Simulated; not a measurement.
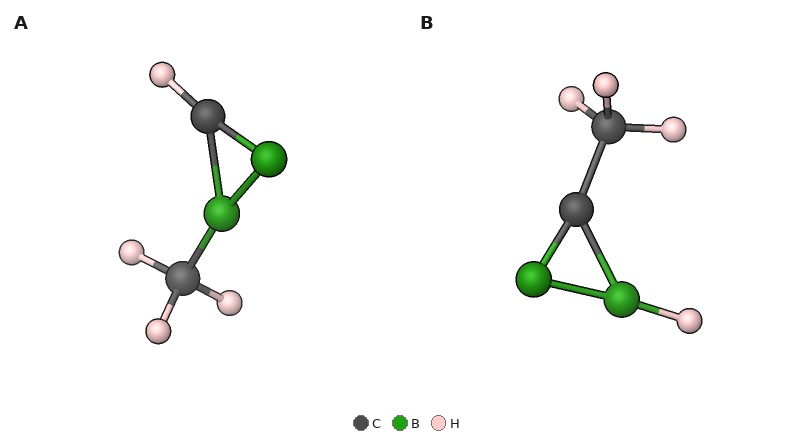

2 stationary structures of one formula. Geometries: PBE0-D4/def2-TZVP. Electronic energies: RHF-CCSD(T) (frozen core)/def2-TZVPP, without zero-point energy. No frequency run is at hand to confirm each as a minimum. Each is one conformer, not always the lowest.

Question: Which structure is the most stable?

Answer: A is lowest (Cs); B lies 34.1 kJ/mol above it (Cs).

Of two timed runs behind this (CCSD(T)/def2-TZVPP; inputs of 8 atoms), the shorter needed 29 s of wall time and the longer 33 s, on 2 threads of Arm Neoverse V2. The hosts were shared, and the program was a development build.
